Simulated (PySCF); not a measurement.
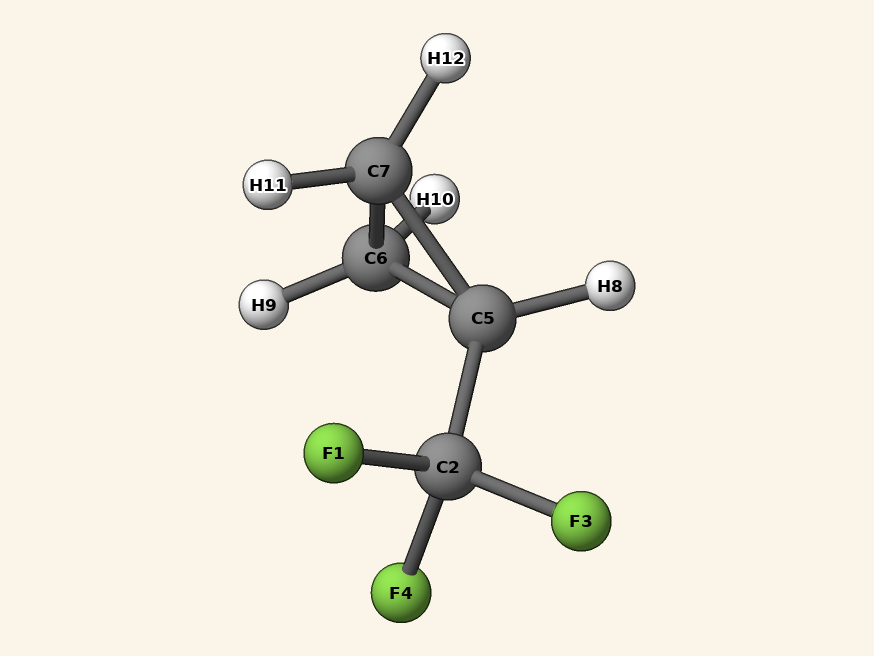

The questions are on isotropic NMR shieldings of the F atoms. Geometry: a frame of a GFN2-xTB molecular-dynamics simulation, not a minimum. Level of theory: GIAO PBE0/pcSseg-1 NMR shielding, non-relativistic, gas phase (PySCF 2.14.0).

Give the isotropic NMR shieldings of the F atoms atom by atom.

| atom | σ (ppm) |
| --- | --- |
| F1 | 248.1 |
| F3 | 239.0 |
| F4 | 226.4 |

Time and hardware: the PBE0/pcSseg-1 NMR shielding run behind this (12 atoms in its input) took 10 s on one thread of Intel Xeon Platinum 8559C, with a peak memory of 0.7 GiB. The host was shared with other jobs, which can slow a run.
